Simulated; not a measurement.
C$_{2}$H$_{5}$B: single-point calculation

C$_{2}$H$_{5}$B, computed with r2SCAN/def2-TZVP, RKS.

The geometry was optimised with PBE0/def2-SVP.

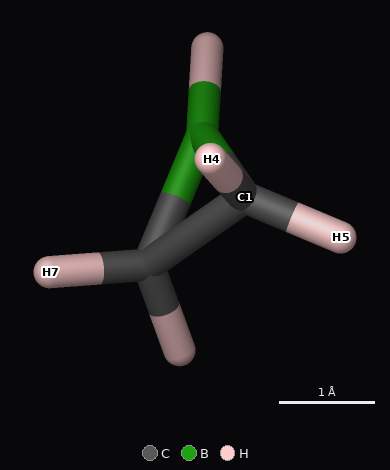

Figure 1. The input geometry (stick view, seen at a tilt; atoms are numbered from 1 in the order of the input).

## Input
```yaml
crystal:
  periodic: [false, false, false]
  atoms:
    - {symbol: C, position_ang: [-0.745019, 0.382073, -0.636543]}
    - {symbol: B, position_ang: [0.599160, 0.751721, -0.004246]}
    - {symbol: C, position_ang: [-0.127265, -0.518931, 0.444089]}
    - {symbol: H, position_ang: [-0.773341, 0.006668, -1.666926]}
    - {symbol: H, position_ang: [-1.644120, 0.956239, -0.380871]}
    - {symbol: H, position_ang: [1.535522, 1.494025, 0.079498]}
    - {symbol: H, position_ang: [0.256181, -1.501359, 0.142245]}
    - {symbol: H, position_ang: [-0.608719, -0.547836, 1.429354]}
basis:
  gaussian: {orbitals: def2-TZVP}
hamiltonian: {xc: {name: r2SCAN}}
```

Hardware: 1 thread of Arm Neoverse V1, 24 GiB of memory available, shared host.

Launch command:
```bash
dft run molecule.yaml --threads 1 --pin off --max-ram 3480MiB --events-out events.jsonl --progress --plain --runs-dir runs
```

## What the program printed
```
Functional definition: r2SCAN
  name "r2SCAN"
  parameter k0 = 0.174
  parameter k1 = 0.065
  parameter a1 = 4.9479
  exchange = r2scan_x(k0 = k0, k1 = k1, a1 = a1)
  correlation = r2scan_c
749 factors; their error is unknown
mean field evaluation 1: about -2819.1919 eV, gradient 6.5e1 eV
mean field evaluation 2: about -2807.0102 eV, gradient 9.0e1 eV
mean field evaluation 4: about -2829.1445 eV, gradient 1.9e0 eV
mean field evaluation 8: about -2829.1614 eV, gradient 1.8e-2 eV
mean field evaluation 16: about -2829.1330 eV, gradient 2.2e-5 eV
mean field -2829.13300932 eV, -103.9687204372 hartree, gradient 2.2e-5 eV, S^2 0.000000; 0 other end points of the search recorded, 0 dependent functions left out
reference -2829.13302052 eV, -103.9687208490 hartree; 11, 11 occupied and 112, 112 virtual orbitals, 749 factors
Total energy: -2829.13302052 eV, -103.9687208490 hartree
```

## Results in brief

| quantity | value |
| --- | --- |
| outcome | converged |
| total energy | −103.968721 hartree |
| basis functions | 123 |
| SCF solution under orbital rotations | stable |
| wall time | 4.5 s |
| peak memory | 0.13 GiB |
